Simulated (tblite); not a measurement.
# Saddle-point search of C5H7NS

- system: C5H7NS
- method: GFN2-xTB saddle search (eigenvector following) and harmonic vibrations, gas phase (tblite 0.8.0)

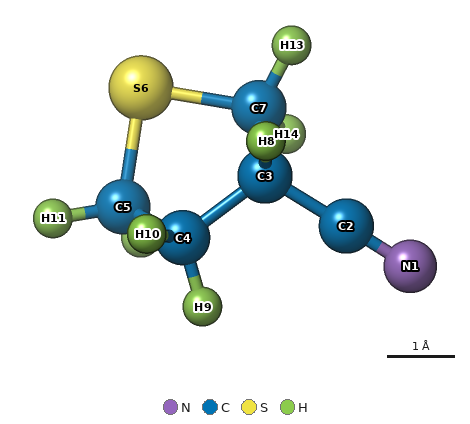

Figure 1. The input geometry (ball-and-stick view, seen at a tilt; atoms are numbered from 1 in the order of the input).

## Input
```
{"job": {"xc": "GFN2-xTB", "basis": "xTB", "kind": "saddle"}, "charge": 0, "multiplicity": 1}
N      2.492006     0.422564    -1.781944
C      1.779639     0.331987    -0.892838
C      0.856237     0.212860     0.208961
C      0.038823    -1.102283     0.119754
C     -1.448017    -0.756794     0.113428
S     -1.613525     0.797149     1.043869
C     -0.117460     1.400349     0.210688
H      1.434849     0.221962     1.138535
H      0.296959    -1.661922    -0.781307
H      0.270475    -1.726524     0.982853
H     -2.057623    -1.518432     0.592293
H     -1.818083    -0.578418    -0.897238
H      0.270541     2.261455     0.748859
H     -0.384822     1.696047    -0.805911
```

The first line tells a small driver script what to run in tblite; the rest is the geometry in Å.

Run as:
```bash
OMP_NUM_THREADS=1 python <driver script> task.json out
```

## What the program printed
```
step      E/eV     max force
  0    -555.20602   0.0135
  1    -555.20466   0.0774
  2    -555.20580   0.0148
  3    -555.20531   0.0191
  4    -555.20487   0.0284
  5    -555.20450   0.0255
  6    -555.20411   0.0255
  7    -555.20383   0.0497
  8    -555.20382   0.0448
  9    -555.20391   0.0064
 10    -555.20388   0.0348
 11    -555.20390   0.0014
lowest wavenumbers (cm-1): -43.0 140.5 161.5 254.0 412.5 486.9
```

## Trajectory as extended XYZ (Å, eV, eV/Å), 8 of the 12 frames kept, from step=0 to step=11
```
14
Properties=species:S:1:pos:R:3:forces:R:3 step=0 energy=-555.20602
N     2.4920    0.4226   -1.7819    0.0000  -0.0010  -0.0070
C     1.7796    0.3320   -0.8928   -0.0120   0.0010   0.0060
C     0.8562    0.2129    0.2090    0.0000   0.0000   0.0020
C     0.0388   -1.1023    0.1198    0.0000   0.0000   0.0020
C    -1.4480   -0.7568    0.1134    0.0000  -0.0010  -0.0020
S    -1.6135    0.7971    1.0439   -0.0020   0.0010  -0.0010
C    -0.1175    1.4003    0.2107    0.0000   0.0010   0.0030
H     1.4348    0.2220    1.1385    0.0050   0.0010   0.0000
H     0.2970   -1.6619   -0.7813    0.0020   0.0020   0.0020
H     0.2705   -1.7265    0.9829   -0.0010  -0.0030   0.0000
H    -2.0576   -1.5184    0.5923   -0.0020   0.0000  -0.0020
H    -1.8181   -0.5784   -0.8972    0.0030  -0.0050  -0.0040
H     0.2705    2.2615    0.7489    0.0060   0.0030  -0.0030
H    -0.3848    1.6960   -0.8059    0.0010   0.0020   0.0030
14
Properties=species:S:1:pos:R:3:forces:R:3 step=2 energy=-555.20580
N     2.5008    0.4223   -1.7715    0.0070   0.0010  -0.0130
C     1.7848    0.3324   -0.8853   -0.0070   0.0000   0.0060
C     0.8555    0.2132    0.2112   -0.0030   0.0010   0.0010
C     0.0380   -1.1012    0.1141    0.0000   0.0040   0.0020
C    -1.4494   -0.7574    0.1187   -0.0010   0.0030   0.0010
S    -1.6128    0.8008    1.0430   -0.0010   0.0000   0.0010
C    -0.1173    1.4009    0.2070    0.0000  -0.0010   0.0010
H     1.4281    0.2214    1.1445    0.0030   0.0000   0.0020
H     0.2913   -1.6499   -0.7947    0.0030  -0.0050  -0.0050
H     0.2756   -1.7353    0.9679    0.0020  -0.0040   0.0090
H    -2.0540   -1.5175    0.6062   -0.0030  -0.0020   0.0000
H    -1.8277   -0.5860   -0.8900    0.0000   0.0010  -0.0060
H     0.2719    2.2648    0.7399    0.0010   0.0020   0.0030
H    -0.3848    1.6915   -0.8109    0.0000   0.0010  -0.0010
14
Properties=species:S:1:pos:R:3:forces:R:3 step=3 energy=-555.20531
N     2.5263    0.4244   -1.7485   -0.0140  -0.0010   0.0130
C     1.7983    0.3335   -0.8720    0.0060   0.0000  -0.0100
C     0.8541    0.2134    0.2119    0.0040  -0.0010  -0.0020
C     0.0361   -1.0998    0.1023    0.0000  -0.0070   0.0000
C    -1.4526   -0.7577    0.1298    0.0020  -0.0040  -0.0030
S    -1.6080    0.8053    1.0479    0.0010  -0.0010  -0.0030
C    -0.1183    1.4008    0.1981    0.0010   0.0010   0.0000
H     1.4136    0.2203    1.1534   -0.0010   0.0000  -0.0050
H     0.2787   -1.6319   -0.8199   -0.0020   0.0040   0.0120
H     0.2858   -1.7496    0.9416   -0.0040   0.0080  -0.0080
H    -2.0484   -1.5164    0.6307    0.0030   0.0030  -0.0040
H    -1.8474   -0.5927   -0.8740    0.0040  -0.0010   0.0050
H     0.2725    2.2705    0.7205   -0.0010  -0.0030   0.0000
H    -0.3907    1.6800   -0.8218    0.0010   0.0000   0.0040
14
Properties=species:S:1:pos:R:3:forces:R:3 step=5 energy=-555.20450
N     2.5750    0.4277   -1.7016   -0.0180  -0.0020   0.0180
C     1.8240    0.3350   -0.8448    0.0080   0.0000  -0.0140
C     0.8509    0.2136    0.2131    0.0050  -0.0020  -0.0020
C     0.0319   -1.0960    0.0782    0.0000  -0.0100   0.0000
C    -1.4580   -0.7592    0.1518    0.0010  -0.0070  -0.0050
S    -1.5997    0.8155    1.0532    0.0000  -0.0020  -0.0040
C    -0.1197    1.4006    0.1805    0.0010   0.0000   0.0000
H     1.3840    0.2169    1.1701   -0.0020   0.0000  -0.0070
H     0.2526   -1.5935   -0.8688   -0.0030   0.0080   0.0170
H     0.3046   -1.7758    0.8861   -0.0060   0.0120  -0.0130
H    -2.0336   -1.5141    0.6817    0.0070   0.0080  -0.0070
H    -1.8866   -0.6105   -0.8407    0.0060  -0.0020   0.0110
H     0.2736    2.2802    0.6842   -0.0010  -0.0020   0.0000
H    -0.3990    1.6596   -0.8428    0.0010   0.0000   0.0030
14
Properties=species:S:1:pos:R:3:forces:R:3 step=6 energy=-555.20411
N     2.6073    0.4286   -1.6686   -0.0180  -0.0020   0.0180
C     1.8407    0.3354   -0.8258    0.0100   0.0000  -0.0130
C     0.8485    0.2138    0.2140    0.0050  -0.0020  -0.0020
C     0.0287   -1.0927    0.0612    0.0000  -0.0100  -0.0010
C    -1.4613   -0.7610    0.1670    0.0000  -0.0070  -0.0040
S    -1.5958    0.8235    1.0534    0.0000  -0.0020  -0.0030
C    -0.1202    1.4010    0.1684    0.0010   0.0000   0.0000
H     1.3633    0.2142    1.1810   -0.0020   0.0000  -0.0060
H     0.2339   -1.5645   -0.9023   -0.0030   0.0070   0.0160
H     0.3173   -1.7932    0.8455   -0.0060   0.0120  -0.0120
H    -2.0208   -1.5122    0.7189    0.0070   0.0080  -0.0070
H    -1.9139   -0.6268   -0.8168    0.0060  -0.0020   0.0110
H     0.2744    2.2861    0.6613   -0.0010  -0.0020   0.0000
H    -0.4021    1.6478   -0.8571    0.0010   0.0000   0.0030
14
Properties=species:S:1:pos:R:3:forces:R:3 step=8 energy=-555.20382
N     2.6687    0.4301   -1.6027   -0.0300  -0.0040   0.0330
C     1.8729    0.3354   -0.7874    0.0150   0.0000  -0.0210
C     0.8436    0.2138    0.2158    0.0100  -0.0050  -0.0030
C     0.0219   -1.0854    0.0268   -0.0010  -0.0190  -0.0020
C    -1.4669   -0.7652    0.1969   -0.0030  -0.0150  -0.0090
S    -1.5896    0.8403    1.0497   -0.0010  -0.0050  -0.0070
C    -0.1203    1.4018    0.1445    0.0020  -0.0010   0.0010
H     1.3218    0.2074    1.2019   -0.0040   0.0000  -0.0120
H     0.1960   -1.5048   -0.9672   -0.0060   0.0150   0.0320
H     0.3403   -1.8254    0.7624   -0.0120   0.0220  -0.0250
H    -1.9917   -1.5076    0.7942    0.0160   0.0190  -0.0160
H    -1.9677   -0.6633   -0.7676    0.0140  -0.0050   0.0270
H     0.2762    2.2967    0.6179   -0.0010  -0.0020   0.0000
H    -0.4051    1.6262   -0.8853    0.0010   0.0000   0.0030
14
Properties=species:S:1:pos:R:3:forces:R:3 step=9 energy=-555.20391
N     2.6611    0.4293   -1.6098    0.0050   0.0000  -0.0040
C     1.8688    0.3351   -0.7915   -0.0040   0.0000   0.0010
C     0.8440    0.2138    0.2156   -0.0020   0.0000   0.0010
C     0.0225   -1.0858    0.0305    0.0000   0.0010   0.0010
C    -1.4660   -0.7651    0.1936   -0.0010   0.0000   0.0000
S    -1.5913    0.8389    1.0481   -0.0010  -0.0010   0.0000
C    -0.1201    1.4019    0.1472    0.0000  -0.0010   0.0000
H     1.3263    0.2078    1.1992    0.0010   0.0000   0.0020
H     0.1998   -1.5102   -0.9596    0.0000   0.0000  -0.0020
H     0.3373   -1.8212    0.7705    0.0020  -0.0030   0.0020
H    -1.9934   -1.5078    0.7867    0.0010   0.0020   0.0000
H    -1.9617   -0.6614   -0.7724   -0.0010  -0.0010   0.0000
H     0.2760    2.2951    0.6239    0.0010   0.0010   0.0010
H    -0.4033    1.6297   -0.8821    0.0000   0.0000  -0.0010
14
Properties=species:S:1:pos:R:3:forces:R:3 step=11 energy=-555.20390
N     2.6531    0.4287   -1.6188   -0.0010   0.0000   0.0010
C     1.8645    0.3351   -0.7968    0.0010   0.0000  -0.0010
C     0.8447    0.2139    0.2155    0.0000   0.0000   0.0000
C     0.0235   -1.0869    0.0351    0.0000  -0.0010   0.0000
C    -1.4654   -0.7645    0.1896    0.0000   0.0000   0.0000
S    -1.5923    0.8367    1.0485    0.0000   0.0000   0.0000
C    -0.1201    1.4020    0.1504    0.0000   0.0000   0.0000
H     1.3320    0.2090    1.1966    0.0000   0.0000   0.0000
H     0.2049   -1.5182   -0.9513    0.0000   0.0000   0.0010
H     0.3347   -1.8173    0.7817    0.0000   0.0010  -0.0010
H    -1.9976   -1.5084    0.7770    0.0000   0.0010   0.0000
H    -1.9548   -0.6568   -0.7792    0.0000   0.0000   0.0010
H     0.2757    2.2938    0.6301    0.0000   0.0000   0.0000
H    -0.4027    1.6330   -0.8784    0.0000   0.0000   0.0000
```

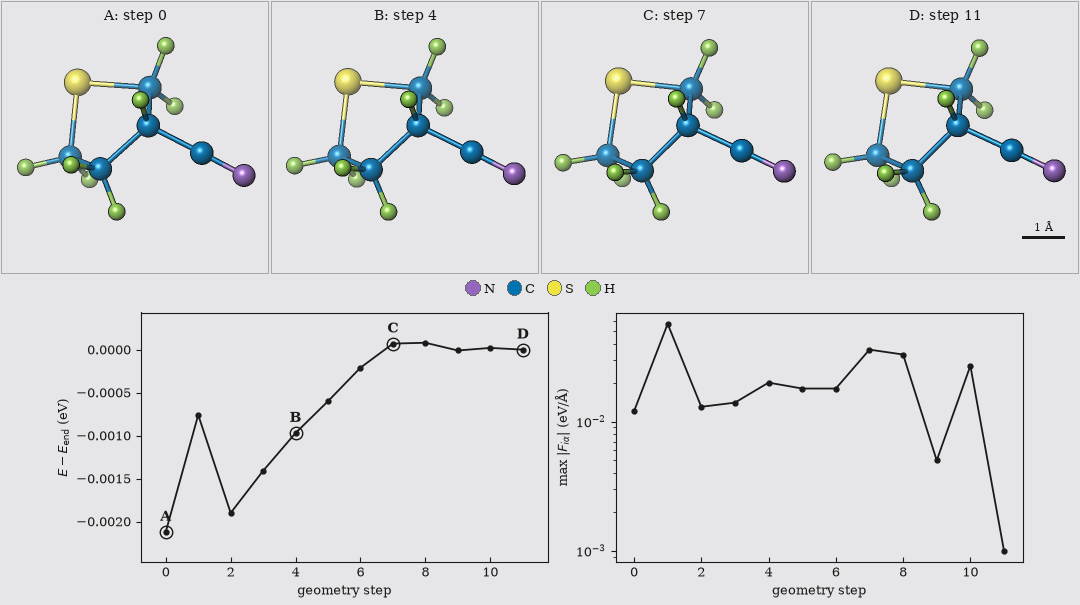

Figure 2. Frames of the saddle-point search (ball-and-stick view, seen at a tilt) above the curves, on which the letters mark them (steps are counted from 0).

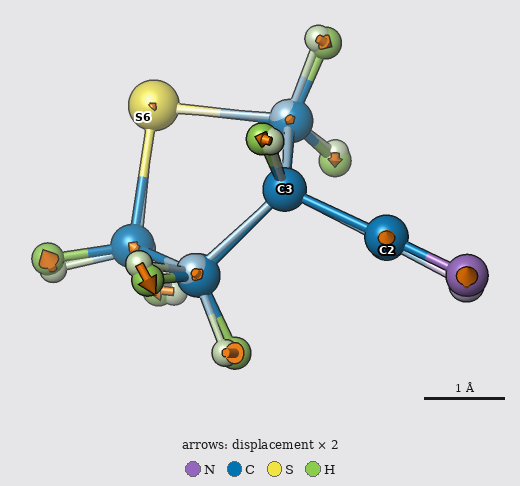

Figure 3. Start (faint) and end (solid) with the displacements as orange arrows, magnified 2 times (ball-and-stick view, seen at a tilt). The two geometries are laid on each other by the best rigid fit. The energy rises by 0.002 eV in 11 geometry steps. Largest force component: 0.012 eV/Å at the start, 0.001 eV/Å at the end. H9 moves most after the best rigid fit: 0.24 Å. Largest moves by element: H 0.24 Å, N 0.23 Å, C 0.13 Å, S 0.05 Å. Among the contacts that change: C4–C5 1.526 → 1.531 Å. (Atoms are counted from 1 in the order of the input.)

## Summary

```csv
quantity,value
outcome,converged
total energy,−555.2039 eV
point group,C1
hardware,"1 CPU thread, shared host"
wall time,2.4 s
peak memory,0.2 GiB
```

Hardware used: one thread of Intel Xeon Platinum 8488C. The machine was shared with other jobs.
